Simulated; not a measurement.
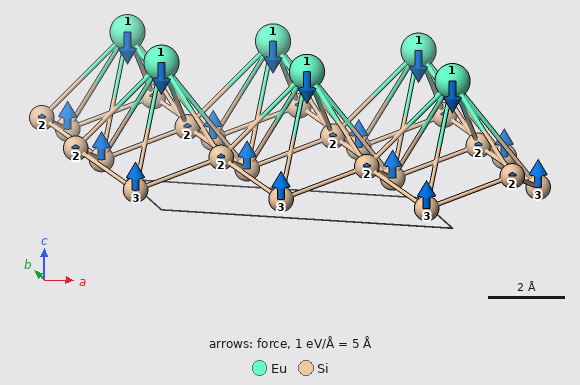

Starting geometry of a slab of composition EuSi₂ with the computed forces as blue arrows. The picture is a ball-and-stick view of the 2 × 1 repeat of the cell, outlined in the plane, without the vacuum, seen slightly off an axis.

These are results of DFT PBE+U+D3(BJ), scalar-relativistic, plane waves, PAW, not measurements.

Input
```yaml
crystal:
  lattice:
    - [4.0164615193, 0.0, 0.0]
    - [-2.0082307597, 3.4783577091, 0.0]
    - [0.0, 0.0, 30.0]
  atoms:
    - { symbol: Eu, position: [0.0, 0.0, 0.5795955682], spin: 7.61 }
    - { symbol: Si, position: [0.3333333333, 0.6666666667, 0.5063357614] }
    - { symbol: Si, position: [0.6666666667, 0.3333333333, 0.4807353371] }
  periodic: [true, true, false]
basis:
  ecutwfc: 420
kpoints:
  mp_grid: { grid: [12, 12, 1] }
  band_path:
    path:
      - [0, 0, 0]
      - [0.5, 0, 0]
      - [0.3333333333333, 0.3333333333333, 0]
      - [0, 0, 0]
    npoints: 8
hamiltonian:
  xc: pbe
  dispersion: d3bj
  hubbard: { sites: [{ species: Eu, l: f, u_eff: 6.0 }] }
scf:
  occupations: { method: gaussian, width: 0.02 }
  lower_state_search: "off"
output:
  forces: true
  stress: true
  eigenvalues: true
  populations: true
  write_density: true
  write_potential: true
  elf: true
  volumetric_format: npy
magnetization:
  spin_polarized: true
relax:
  adjacent_minimum: "off"
  f_tol: 0.01
  max_steps: 40
```

Command:
```bash
dft run input.yaml --threads 4 --pin off --max-ram 10240MiB --backend cpu --events-out ev --progress --plain --runs-dir out
```

> What follows when this structure is relaxed?

It isn't relaxed: the largest force vector, on Eu1, is 0.18 eV/Å. The atoms end up moving mostly along the starting forces (cosine between the two patterns 0.93). The largest move relative to the layer's centre is that of Eu1, 0.034 Å along the normal (−c). By element the largest moves are Eu 0.034 Å, Si 0.018 Å. The cell stays as it was. Near-neighbour distances that change, for instance: Eu1–Si3 3.765 → 3.724 Å, Eu1–Si2 3.195 → 3.161 Å. Over 3 accepted moves (4 points after the start) the energy falls by 4.5 meV per cell of the calculation. The largest force component goes from 0.18 to 0.0052 eV/Å. 1 step only repeated the SCF at the same geometry.

Run time: the PBE+U+D3(BJ) relaxation behind this (3 atoms in its input) took 81 s on 4 threads of Intel Xeon Platinum 8259CL (Skylake/Cascade Lake), with a peak memory of 1 GiB. The host was shared, and the program was a development build.
